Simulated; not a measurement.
# Electron bands of HfS₂

A single layer of HfS₂ with a hexagonal cell, 2.9 Å from its lowest to its highest nuclei; a = 3.622 Å in the plane. These bands were taken from a PBE calculation by the program (a plane-wave cutoff of 420 eV and 6 × 6 × 1 k-points). Dots are the computed points. Zero is the top of the valence band.

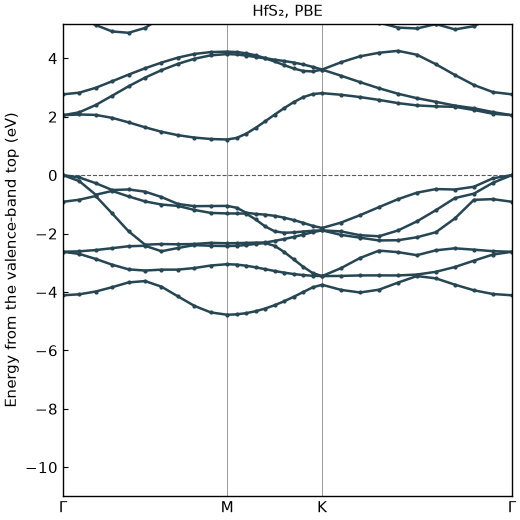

**Where on the path is the highest filled state?** At Γ.

**Where is the bottom of the conduction band?** At M.

**Is the gap on this path direct, and how large is it?** Indirect, 1.22 eV; the smallest vertical gap is 2.05 eV.

Gaps from PBE tend to fall short of measured ones, often by a third or more. Spin–orbit coupling is left out.

Run time: 1.5 s on 8 threads of Arm Neoverse V2, shared host (SCF and bands, PBE, HfS2, 3 atoms, k-mesh 6×6×1, cutoff 420 eV).
